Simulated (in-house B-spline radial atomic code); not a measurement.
Po³⁹⁺ (Z = 84, 45 electrons) in the configuration [Kr] 4d9 (high spin). Computed with an in-house B-spline radial code: scalar-relativistic (spin-free one-electron X2C) PBEsol, spin-polarised, spherical fractional occupations, Fermi nucleus, basis-set limit. Radial functions and radii carry no picture-change correction.

```
Z = 84
electrons = 45.0
configuration = [Kr] 4d9
hamiltonian = x2c
method = pbesol
spin_polarised = True
nucleus = fermi
rms_radius = 5.5628
mass_number = 209
atomic_mass = 208.982430361
speed_of_light = 137.035999084
```

Wanted: the number of electrons inside radius r (solid) and the radial density 4πr²ρ (dashed).

The count levels off at 45 electrons. Half of them lie within 0.169 bohr, 90 % within 0.435 bohr and 99 % within 0.620 bohr. The radial density has minima at 0.020, 0.085 and 0.25 bohr, where the count stands at 2.0, 11.0 and 29.1; these part the shells that the density resolves.

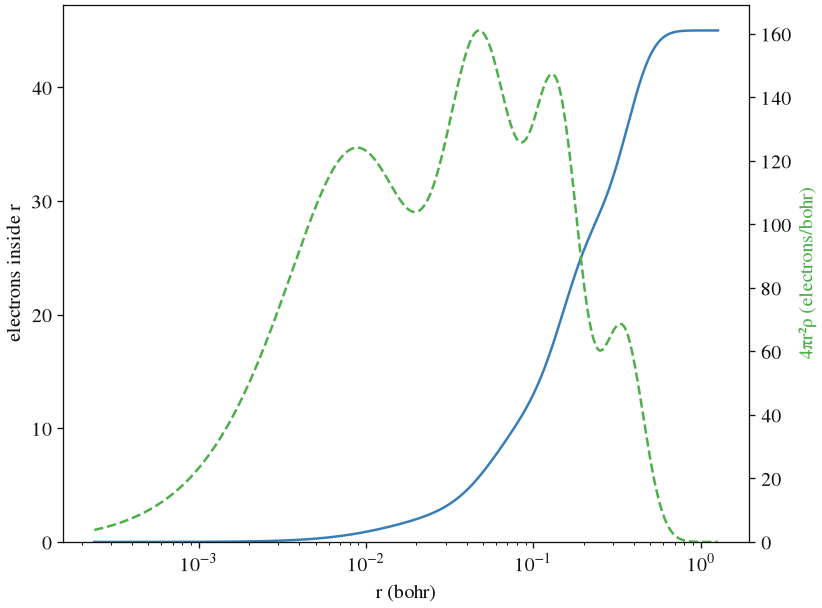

Timing: the calculation behind this took 0.23 s of wall time on one thread (processor not recorded).
